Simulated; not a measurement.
Run report: InNH3Cl, frequency calculation

- system: InNH3Cl, SMILES [NH2][InH][Cl]
- method: HF/STO-3G, RHF

The geometry was optimised with HF/STO-3G. Figures and captions count atoms from 1; the log counts them from 0 in places.

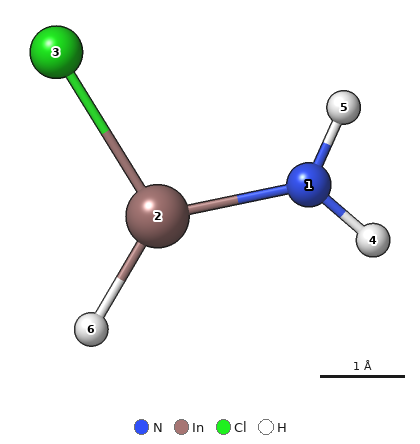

Figure 1. The input geometry (ball-and-stick view, seen on its broad side; atoms are numbered from 1 in the order of the input). Sticks mark near contacts. Bond lengths as drawn: Cl–In 2.31 Å, H–In 1.57 Å, H–N 1.02 Å and In–N 1.85 Å.

## The input
```yaml
crystal:
  periodic: [false, false, false]
  atoms:
    - {symbol: N, position_ang: [-0.860211, 0.112397, -0.575682]}
    - {symbol: In, position_ang: [0.764606, 0.158379, 0.311097]}
    - {symbol: Cl, position_ang: [0.987684, -1.719331, 1.641337]}
    - {symbol: H, position_ang: [-1.229520, 0.802020, -1.226298]}
    - {symbol: H, position_ang: [-1.561194, -0.621391, -0.500271]}
    - {symbol: H, position_ang: [1.940635, 1.203926, 0.303616]}
basis:
  gaussian: {orbitals: STO-3G}
phonons: {temperatures: {t_min: 298.15, t_max: 298.15, t_step: 1}}
hamiltonian: {xc: hf}
```

Hardware: 1 thread of Intel Xeon (Sapphire Rapids), 16 GiB of memory available, shared host.

Run as:
```bash
dft run molecule.yaml --threads 1 --pin off --max-ram 3480MiB --events-out events.jsonl --progress --plain --runs-dir runs
```

## The program's output
```
Functional definition: HF
  name "HF"
  exchange = exact_x
  correlation = 0
606 factors; integrals over basis functions are off by at most 1.8e-5 eV
mean field evaluation 1: about -168520.3446 eV, gradient 1.7e1 eV
mean field evaluation 2: about -168520.3859 eV, gradient 1.7e1 eV
mean field evaluation 4: about -168521.6764 eV, gradient 1.3e0 eV
mean field evaluation 8: about -168521.6832 eV, gradient 1.3e-5 eV
mean field -168521.68324551 eV, -6193.0576311727 hartree, gradient 4.4e-5 eV, S^2 0.000000; 0 other end points of the search recorded, 0 dependent functions left out
the calculation of the forces begins
reference -168521.68324551 eV, -6193.0576311727 hartree; 38, 38 occupied and 6, 6 virtual orbitals, 606 factors
these checks for a lower state are left out or cut short: stability, starts, cluster_reference, orbital_swaps, neighbouring_geometries, increment
606 factors; integrals over basis functions are off by at most 1.8e-5 eV
mean field evaluation 16: about -168521.6831 eV, gradient 2.5e-6 eV
mean field -168521.68305260 eV, -6193.0576240837 hartree, gradient 2.5e-6 eV, S^2 0.000000; 0 other end points of the search recorded, 0 dependent functions left out
[... from here on the field's lines of each further geometry are left out, up to the last ...]
the calculation of the forces begins
reference -168521.68324191 eV, -6193.0576310408 hartree; 38, 38 occupied and 6, 6 virtual orbitals, 606 factors
these checks for a lower state are left out or cut short: stability, starts, cluster_reference, orbital_swaps, neighbouring_geometries, increment
606 factors; integrals over basis functions are off by at most 1.8e-5 eV
mean field evaluation 256: about -168521.6348 eV, gradient 1.5e-4 eV
mean field -168521.68324147 eV, -6193.0576310245 hartree, gradient 2.5e-6 eV, S^2 0.000000; 0 other end points of the search recorded, 0 dependent functions left out
the calculation of the forces begins
reference -168521.68324147 eV, -6193.0576310245 hartree; 38, 38 occupied and 6, 6 virtual orbitals, 606 factors
Total energy: -168521.68324551 eV, -6193.0576311727 hartree
Atom 0 at    -0.860211     0.112397    -0.575682 Å, force    -0.000541    -0.000312    -0.000058 eV/Å
Atom 1 at     0.764606     0.158379     0.311097 Å, force     0.000749     0.000117     0.000315 eV/Å
Atom 2 at     0.987684    -1.719331     1.641337 Å, force    -0.000080    -0.000041    -0.000008 eV/Å
Atom 3 at    -1.229520     0.802020    -1.226298 Å, force    -0.000038     0.000449    -0.000314 eV/Å
Atom 4 at    -1.561194    -0.621391    -0.500271 Å, force    -0.000556    -0.000492    -0.000023 eV/Å
Atom 5 at     1.940635     1.203926     0.303616 Å, force     0.000465     0.000279     0.000089 eV/Å
Dipole moment:    -0.187940     0.623544    -0.505938 e Å
Vibrations: 152.02 389.01 415.49 549.96 617.41 621.72 719.77 832.45 1985.67 2013.28 4000.58 4170.83 cm⁻¹, zero-point energy 1.020898 eV
```

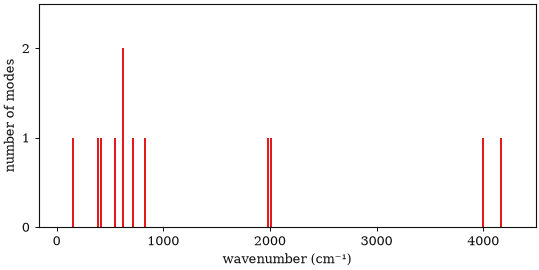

Figure 2. Harmonic vibrational wavenumbers from the force constants; neighbouring modes closer than 18 cm⁻¹ are counted in one stick. 12 modes from 152 to 4171 cm⁻¹, none imaginary.

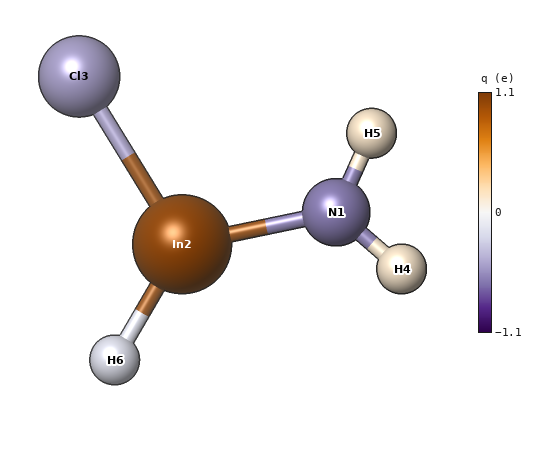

Figure 3. Mulliken charges, as the colour of each atom (ball-and-stick view, seen on its broad side; atoms are numbered from 1 in the order of the input; Mulliken charges depend strongly on the basis). By element: N −0.63, In +1.02, Cl −0.51 and H −0.18 to +0.15 e.

## Key numbers

| quantity | value |
| --- | --- |
| outcome | converged |
| total energy | −6193.057631 hartree |
| basis functions | 44 |
| largest force | 0.001 eV/Å |
| zero-point energy | 0.037517 hartree |
| dipole moment | 3.96 D |
| wavenumbers, lowest and highest | 152 and 4171 cm⁻¹ |
| wall time | 56 s |
| peak memory | 0.13 GiB |
